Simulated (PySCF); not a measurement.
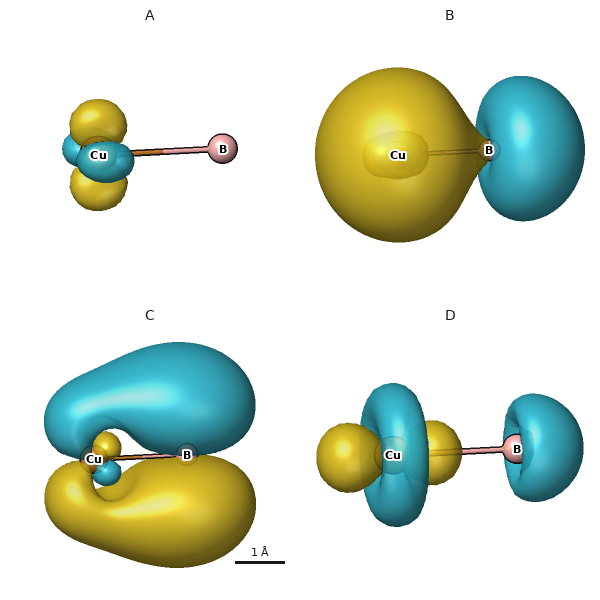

The picture shows: CuB. Four frontier orbitals, each drawn at the value that holds 80 % of its norm (yellow and cyan are the two phases), in no order; of a degenerate pair one member is drawn.

All numbers below come from PBE0/def2-TZVPP, non-relativistic Hamiltonian with scalar-relativistic core potentials where named, at a bond length of 1.962 Å in PySCF.

Q: Name the orbitals and rank them from lowest to highest energy.

A: Orbital A: δ, occupied, −8.61 eV; almost wholly on Cu.
Orbital D: σ, occupied, −8.51 eV; mainly on Cu (80 %).
Orbital B: σ, occupied, −5.43 eV; shared between the atoms (Cu 45 %, B 55 %).
Orbital C: π, empty, −2.46 eV; mainly on B (85 %).
